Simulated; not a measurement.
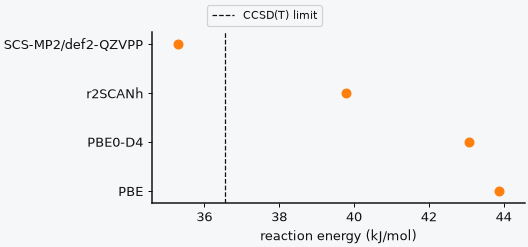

Electronic reaction energy of CH₄Cl₂GeS ([CH3][Ge]([SH])([Cl])[Cl]) + NH₃ (N) → CH₅Cl₂GeN ([CH3][Ge]([NH2])([Cl])[Cl]) + H₂S (S) (SMILES in brackets) at several levels (functionals in def2-TZVPP unless a basis is named), isolated molecules at PBE0-D4 triple-zeta geometries, minima by their frequencies, no zero-point or thermal terms. The line is frozen-core CCSD(T) at the basis limit (MP2 extrapolated from triple and quadruple zeta, plus CCSD(T) less MP2 in a smaller set). No dispersion term is added to r2SCANh and PBE. The distance of SCS-MP2/def2-QZVPP to the limit includes basis error.

### What range do the values span, the line included?

From 35.3 kJ/mol (SCS-MP2/def2-QZVPP) to 43.9 kJ/mol (PBE).

### Give the values.

```
             level  kJ/mol  less CCSD(T) limit
SCS-MP2/def2-QZVPP    35.3                −1.3
           r2SCANh    39.8                 3.2
           PBE0-D4    43.1                 6.5
               PBE    43.9                 7.3
     CCSD(T) limit    36.5                 0.0
```

Note: no scalar relativity up to krypton; outer-core shells are correlated without core-valence functions, which makes the correlated values less sure.
